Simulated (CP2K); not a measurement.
# Short-range order in 50SiO₂–25CaO–25Al₂O₃ (mol %) glass

A 50SiO₂–25CaO–25Al₂O₃ (mol %) glass at 2.75 g/cm³. 78 atoms were melted at 4000 K with the pair potential of Pedone and co-workers (2006) and cooled to 300 K at 60 K/ps. After that cell and atoms were relaxed with PBE in CP2K, which took the density from 2.71 to 2.75 g/cm³. g(r) compares the number of pairs at each distance with that of a uniform spread of atoms; distances are smeared by 0.07 Å. Other pairs aren't drawn.

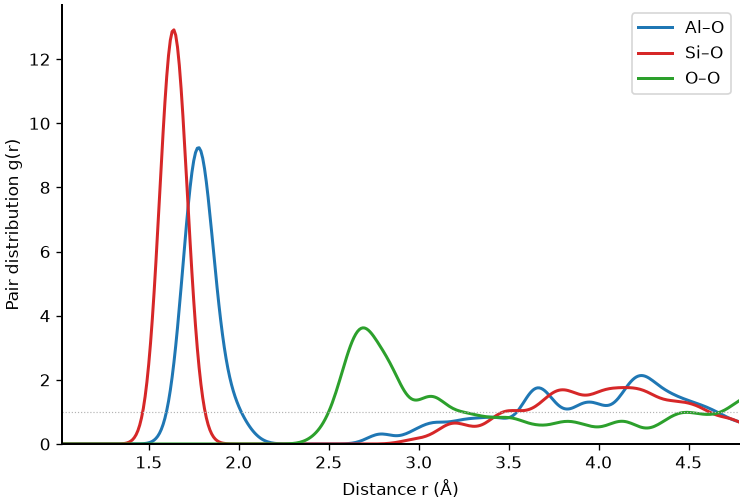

The Al–O bonds average 1.81 Å, with a spread of 0.08 Å, and no Al–O pair lies between 2.05 and 2.78 Å, so neighbours can be counted without a choice of cutoff: 4.17 for each Al atom on average. The Si–O bonds average 1.65 Å, with a spread of 0.03 Å, and no Si–O pair lies between 1.74 and 2.96 Å, so neighbours can be counted without a choice of cutoff: every Si atom has four. Real glass of this kind has fewer aluminium atoms without exactly four oxygens; some of these come from the fast quench. The curves end at 4.8 Å, half the width of the periodic box.

Unless a measurement is named, the values are calculated.

Run time: 23 min on 4 MPI ranks of Arm Neoverse V2, shared host (CP2K, relaxation, PBE, CaAl2Si2O8, 78 atoms, k-mesh 1×1×1, basis DZVP-MOLOPT-SR-GTH).
